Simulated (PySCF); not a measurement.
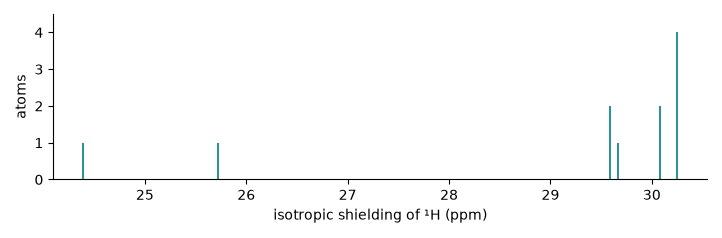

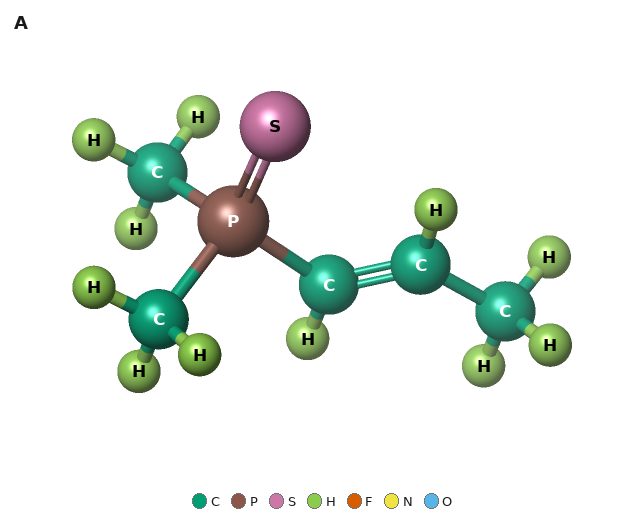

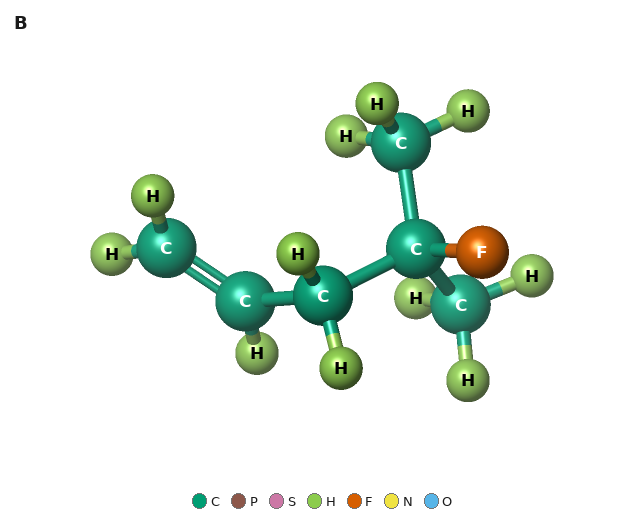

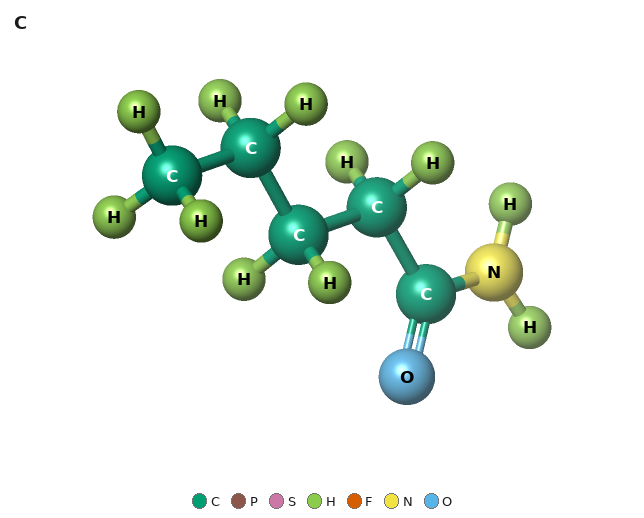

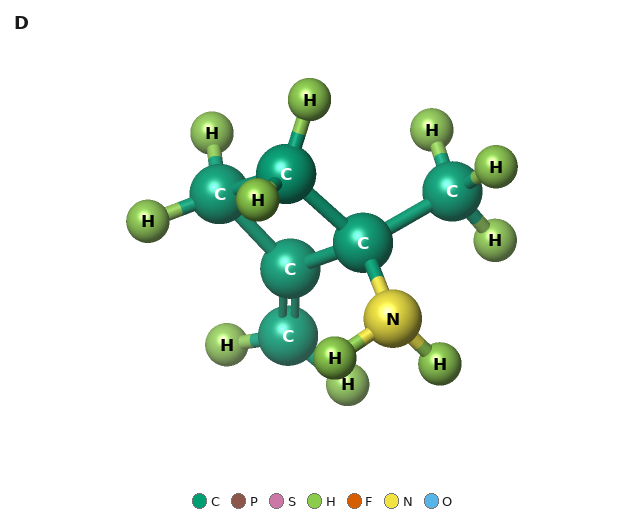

The sticks are computed shieldings of one of the molecules, for one fixed geometry (GFN2-xTB) with near-equal lines merged to their mean. Low shielding means a high chemical shift. Method: GIAO PBE0/pcSseg-1 NMR shielding, non-relativistic, gas phase (PySCF 2.14.0).

**Which molecule gives this pattern?**

A, `C/C=C/P(C)(C)=S`. Its 11 H atoms give lines at 24.39, 25.72, 29.59 (2 atoms), 29.67, 30.08 (2 atoms), 30.25 (4 atoms) ppm.

The geometry is semi-empirical. Around P such bond lengths and angles can be off by a tenth of an ångström or more and by several degrees, and values that hang on the shape move with them.

Time and hardware: 4 timed runs behind this (PBE0/pcSseg-1 NMR shielding; inputs of 18 atoms) took 27 to 40 s of wall time each, on one thread (processor not recorded).
